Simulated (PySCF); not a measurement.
```xyz
8
charge 0, multiplicity 1
Cl   -1.7486   -2.6440    0.0773
Al   -1.4954   -0.5773    0.0474
Cl   -3.0745    0.7781    0.0831
Cl   -0.0513   -0.0103   -1.6185
Al    1.4777    0.5896   -0.0389
Cl    1.7435    2.6547   -0.0712
Cl    3.0485   -0.7751   -0.0718
Cl    0.0306    0.0303    1.6270
```

Describe the molecule in this file.

It has 8 atoms: 2 aluminium and 6 chlorine (Al₂Cl₆). As SMILES it reads `[Cl][Al-]1([Cl])[Cl+][Al-]([Cl])([Cl])[Cl+]1`. Coordination, clear cases only: 2 Cl bent.

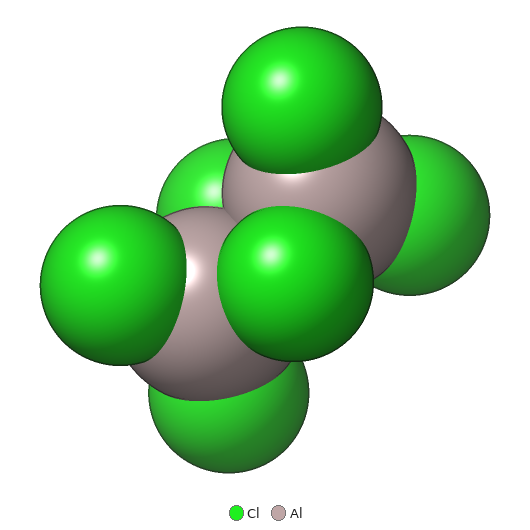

The picture comes from a calculation with PySCF.

Timing: the PBE0/6-31G* NMR shielding run behind this (8 atoms in its input) took 22 s on one thread (processor not recorded).
